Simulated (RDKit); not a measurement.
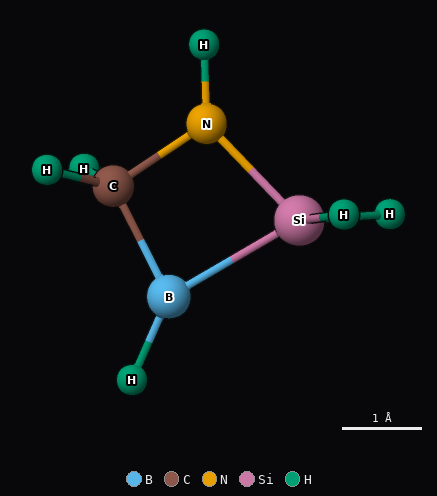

The input geometry (ball-and-stick view, seen at a tilt).

## Run report: CH6BNSi, geometry relaxation

- system: CH6BNSi, SMILES B1CN[SiH2]1
- method: UFF (RDKit 2026.09.1)

The geometry comes from this level: GFN2-xTB.

Input (job.py):
```python
# UFF minimise with RDKit
import json
import numpy as np
from rdkit import Chem
from rdkit.Chem import AllChem
from rdkit.Chem import rdDetermineBonds

molecule = Chem.MolFromXYZFile("mol.xyz")
rdDetermineBonds.DetermineBonds(molecule, charge=0)
print("perceived SMILES:", Chem.MolToSmiles(Chem.RemoveHs(molecule)))
symbols = [a.GetSymbol() for a in molecule.GetAtoms()]
start = molecule.GetConformer().GetPositions().copy()

ff = AllChem.UFFGetMoleculeForceField(molecule)
e0 = ff.CalcEnergy()
print(f"start   E = {e0:.5f} kcal/mol")
path, flag, n = [], 1, 0
while flag and n < 2000:
    flag = ff.Minimize(maxIts=20, forceTol=0.0001)
    n += 20
    path.append((n, ff.CalcEnergy(), molecule.GetConformer().GetPositions().tolist()))
    print(f"{n:5d}   E = {path[-1][1]:.5f} kcal/mol")
print("converged" if flag == 0 else "iteration limit reached")
final = molecule.GetConformer().GetPositions()
for a, p in zip(symbols, final):
    print(f"{a:<2} {p[0]:11.5f} {p[1]:11.5f} {p[2]:11.5f}")
print(f"energy gained {e0 - path[-1][1]:.4f} kcal/mol")
json.dump(dict(symbols=symbols, start=start.tolist(), start_energy=e0, energy=path[-1][1], final=final.tolist(), path=path, success=flag == 0), open("results.json", "w"))
```

File mol.xyz:
```
10

B      0.798770     0.023190    -0.981730
C      0.871830    -0.553910     0.487200
N     -0.464690    -0.099550     0.876970
Si    -1.021680     0.650930    -0.571160
H      1.616180    -0.019090    -1.811140
H      0.978090    -1.645810     0.564100
H      1.655220    -0.128910     1.131950
H     -0.829400    -0.306500     1.792710
H     -1.372520     2.068040    -0.364270
H     -2.231790     0.011600    -1.124630
```

Launch command:
```bash
python job.py
```

Output:
```
perceived SMILES: B1CN[SiH2]1
start   E = 61.90333 kcal/mol
   20   E = 36.64134 kcal/mol
   40   E = 32.89607 kcal/mol
   60   E = 32.85279 kcal/mol
   80   E = 32.85261 kcal/mol
  100   E = 32.85261 kcal/mol
converged
B      0.62281    -0.27091    -1.02419
C      0.89950    -0.28486     0.57362
N     -0.31251     0.32608     1.12496
Si    -1.02369     0.55474    -0.47401
H      1.17269    -0.59375    -2.01803
H      1.04073    -1.32589     0.94188
H      1.78723     0.33608     0.81918
H     -0.87476    -0.41898     1.59767
H     -1.10917     1.97407    -0.84822
H     -2.20282    -0.29659    -0.69284
energy gained 29.0507 kcal/mol
```

Trajectory as extended XYZ (Å, eV, eV/Å), 5 frames, from step=20 to step=100:
```
10
Properties=species:S:1:pos:R:3 step=20 energy=1.58892
B     0.6236   -0.2148   -1.0745
C     0.8883   -0.3071    0.5673
N    -0.3343    0.3147    1.1236
Si   -1.0648    0.5540   -0.4666
H     1.2191   -0.4737   -2.0793
H     0.9637   -1.3869    0.9419
H     1.8206    0.2689    0.8321
H    -0.8799   -0.3248    1.7438
H    -1.1008    1.9882   -0.8329
H    -2.1354   -0.4184   -0.7553
10
Properties=species:S:1:pos:R:3 step=40 energy=1.42651
B     0.6198   -0.2662   -1.0202
C     0.9013   -0.2847    0.5755
N    -0.3126    0.3255    1.1286
Si   -1.0289    0.5549   -0.4694
H     1.1614   -0.5906   -2.0167
H     1.0496   -1.3281    0.9376
H     1.7901    0.3330    0.8239
H    -0.8789   -0.4172    1.5967
H    -1.1006    1.9783   -0.8595
H    -2.2012   -0.3047   -0.6964
10
Properties=species:S:1:pos:R:3 step=60 energy=1.42463
B     0.6226   -0.2710   -1.0242
C     0.8993   -0.2851    0.5736
N    -0.3127    0.3260    1.1250
Si   -1.0238    0.5546   -0.4741
H     1.1727   -0.5931   -2.0181
H     1.0409   -1.3261    0.9425
H     1.7871    0.3361    0.8182
H    -0.8749   -0.4186    1.5985
H    -1.1086    1.9740   -0.8479
H    -2.2025   -0.2969   -0.6934
10
Properties=species:S:1:pos:R:3 step=80 energy=1.42462
B     0.6228   -0.2709   -1.0242
C     0.8995   -0.2849    0.5736
N    -0.3125    0.3261    1.1250
Si   -1.0237    0.5547   -0.4740
H     1.1727   -0.5937   -2.0181
H     1.0407   -1.3259    0.9419
H     1.7872    0.3361    0.8192
H    -0.8748   -0.4190    1.5977
H    -1.1091    1.9741   -0.8482
H    -2.2028   -0.2966   -0.6929
10
Properties=species:S:1:pos:R:3 step=100 energy=1.42462
B     0.6228   -0.2709   -1.0242
C     0.8995   -0.2849    0.5736
N    -0.3125    0.3261    1.1250
Si   -1.0237    0.5547   -0.4740
H     1.1727   -0.5938   -2.0180
H     1.0407   -1.3259    0.9419
H     1.7872    0.3361    0.8192
H    -0.8748   -0.4190    1.5977
H    -1.1092    1.9741   -0.8482
H    -2.2028   -0.2966   -0.6928
```

Key numbers:

```csv
quantity,value
outcome,converged
total energy,0.052354 hartree
hardware,"1 thread of Intel Xeon (Sapphire Rapids), 64 GiB of memory available, shared host"
peak memory,0.074 GiB
```

The RDKit run behind this (10 atoms in its input) needed 0.2 s of wall time on one thread of Intel Xeon Platinum 8488C (Sapphire Rapids). The machine was shared, so the time is rough.
